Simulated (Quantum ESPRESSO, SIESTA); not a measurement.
# In-plane stress of 4H SiC under biaxial strain, SIESTA DZP, PBEsol

Calculated with SIESTA 5.4.2: PBEsol; DZP orbitals, shift 0.01 Ry, mesh 400 Ry; k-mesh 9×9×2. The first two cell vectors are strained alike from typed lattice constants; the third vector's length and the atoms are relaxed. The geometries are those relaxed at QE, PBEsol. The typed cell isn't stress-free: at zero strain the reference's in-plane stress is -2.3 GPa, compression positive.

| in-plane strain (%) | in-plane stress (GPa, compression positive) |
| --- | --- |
| -4 | 27.65 |
| -3 | 19.66 |
| -2 | 12.32 |
| -1 | 5.547 |
| 0 | -0.5176 |
| +1 | -6.093 |
| +2 | -11.17 |
| +3 | -15.81 |
| +4 | ? |

Task: Fit a second-order form in the logarithmic strain to the rows given and extrapolate to the withheld row.

Worked fit:

With u = ln[(1 + ε)/(1 + ε0)], counted from the row at ε0 = +0 % where y0 = -0.5176, a second-order form y = y0 + a u + b u² makes v = (y − y0)/u a line in u.

| u | v |
| --- | --- |
| -0.0408220 | -690.010 |
| -0.0304592 | -662.447 |
| -0.0202027 | -635.440 |
| -0.0100503 | -603.423 |
| 0.00995033 | -560.323 |
| 0.0198026 | -537.929 |
| 0.0295588 | -517.355 |

With n = 7: mean u = -0.00603178, mean v = -600.989, Σ(u − ū)² = 0.0042136, Σ(u − ū)(v − v̄) = 10.352. Slope b = 10.352 / 0.0042136 = 2456.8; intercept a = v̄ − b ū = -586.17.

At the withheld row u = 0.03922, v = a + b u = -489.8, and y = y0 + u v.

Prediction at +4: -19.73 GPa. The run gave -19.99 GPa, so the fit is high by 0.26 GPa (1.3 % of the value).

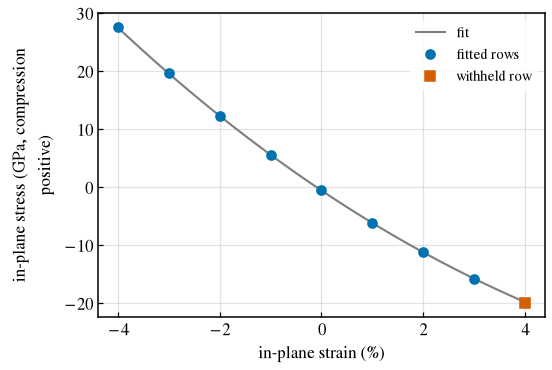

The fit, the rows that it rests on and the withheld row.

The first-order term gives a biaxial modulus of 586 GPa at ε0. The second-order term makes up 20 % of v at the withheld row. Among the rows given, the largest miss of the fit is at -4, by 0.14 GPa (0.30 % of the range of the table).

Limits: The nuclei are static. The DFT runs use Fermi–Dirac occupations of width 0.01 eV, and energies are free energies.

Wall times in the study that this comes from, which may hold more runs than are used here (PBEsol, SiC, 8 atoms), all on 2 MPI ranks of Arm Neoverse V1, shared host:

| program | run | k-mesh | basis | runs | wall time |
| --- | --- | --- | --- | --- | --- |
| Quantum ESPRESSO's pw.x | cell relaxation | 8×8×2 | – | 9 | 1.9 to 3.8 min each |
| Quantum ESPRESSO's pw.x | SCF | 9×9×2 | – | 1 | 48 s |

[Hosts, paths, dates, database ids (printed as entryN), source tags and the programs' standing remarks are cut or masked in the printed files.]

[This study's Quantum ESPRESSO runs used version 7.5.]
